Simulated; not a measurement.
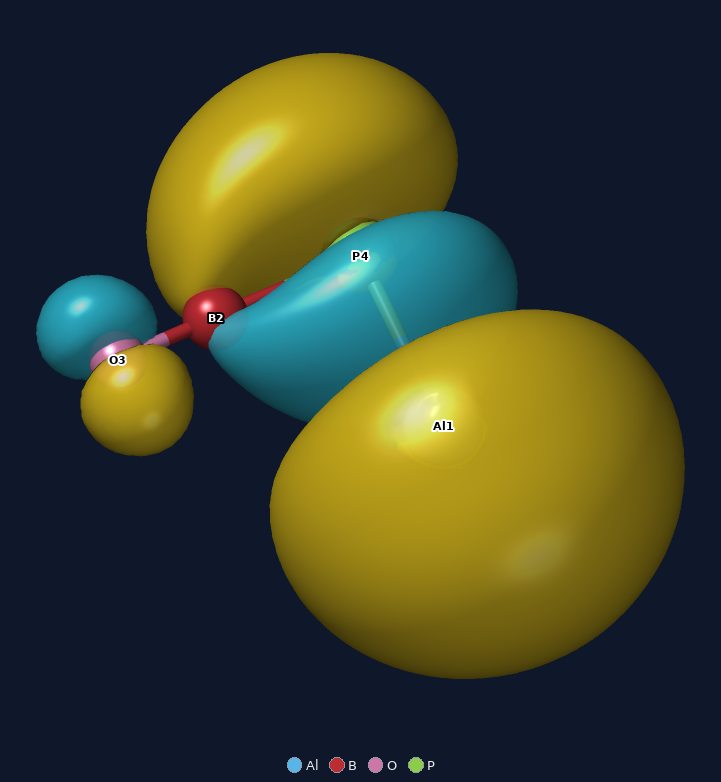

*AlBOP (SMILES [O+]#[B-][P+]#[Al-2]) (charge −1). The HOMO at ±0.05 Å⁻³ᐟ² (yellow and cyan are the two phases), seen at a tilt.*

Geometry: PBE0-D3(BJ)/def2-SVPD.

Level of theory: isolated molecule in a Gaussian basis; Kohn-Sham density functional theory, functional PBE0.

### What is the character of this orbital?

By Hirshfeld shares it lies mainly on Al1 (about 60 %) and P4 (about 35 %); it is symmetric in the molecular plane (an in-plane orbital: σ, lone-pair or in-plane π type). Its energy is −1.18 eV.

Run time: the run behind this (4 atoms in its input) took 23 s (wall time) on one thread of AMD EPYC (Zen 3). The host was shared with other jobs. The program was a development build.
